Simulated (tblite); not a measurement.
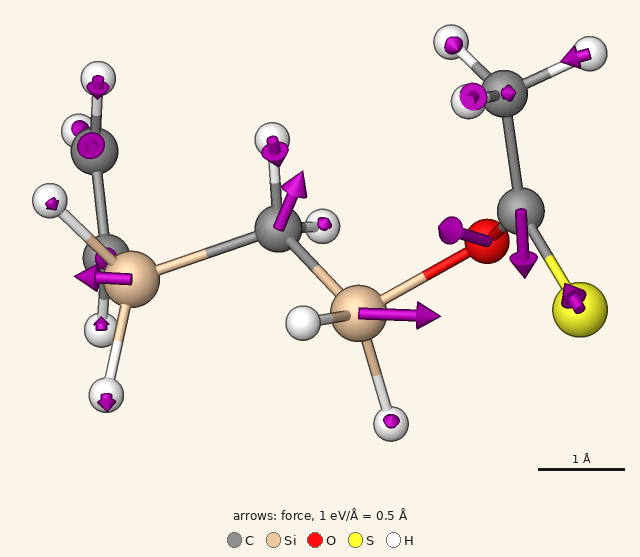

Starting geometry of C5H12OSSi2 with the computed forces as purple arrows. A ball-and-stick model, seen from a free direction.

Method: tblite, GFN2-xTB geometry optimisation, gas phase. 

### Is this structure relaxed? If not, where do the atoms go?

It isn't relaxed: the largest force vector, on the O atom, is 2.19 eV/Å. The final displacements have little in common with the starting forces (cosine between the two patterns 0.17). The energy falls by 19.1 kcal/mol in 231 geometry steps. The largest move after the best rigid fit is that of an H atom, 1.94 Å. Largest moves by element: H 1.94 Å, O 1.13 Å, S 0.91 Å, Si 0.68 Å, C 0.68 Å. Near-neighbour distances that change, for instance: S–Si 3.605 → 3.138 Å, O–Si 1.751 → 1.666 Å, C–O 1.381 → 1.310 Å, C–Si 1.849 → 1.894 Å. Among the angles between lasting bonds that change: C–C–Si 115.8° → 126.0°, C–Si–H 116.8° → 109.5°, O–C–C 122.0° → 115.1°. Among other motions, groups turn about C–O by about 80°, C–Si by about 75°, C–C by about 70°. The run took 4.6 s on 1 thread of Arm Neoverse N1, with other jobs on the host.
